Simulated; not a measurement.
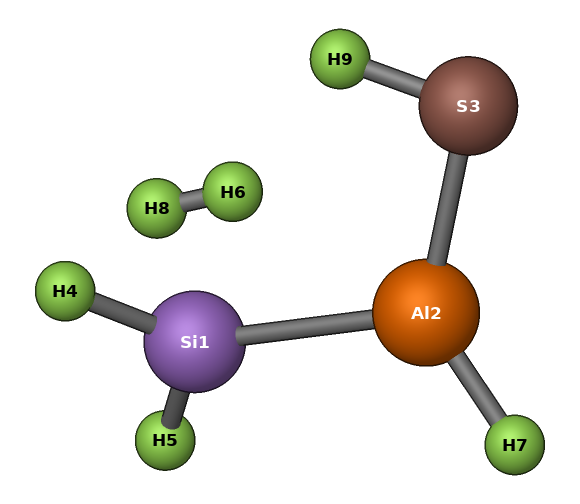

The questions are on Mulliken charges. State: charge +1, singlet. The computed structure is the end point of a PBE-D4/def2-SVP optimisation. No frequency run is at hand to confirm it as a minimum. Properties computed with RKS PBE-D4/def2-SVP.

List the Mulliken charges.

```csv
atom,value (e)
Si1,0.01
Al2,0.54
S3,−0.12
H4,0.09
H5,0.09
H6,0.11
H7,−0.01
H8,0.17
H9,0.12
```

Mulliken values depend strongly on the basis set and can even reverse the polarity of a bond.

The run behind this (9 atoms in its input) took 34 s of wall time on 2 threads of Arm Neoverse V1. The host was shared, so the time is rough. The program was a development build.
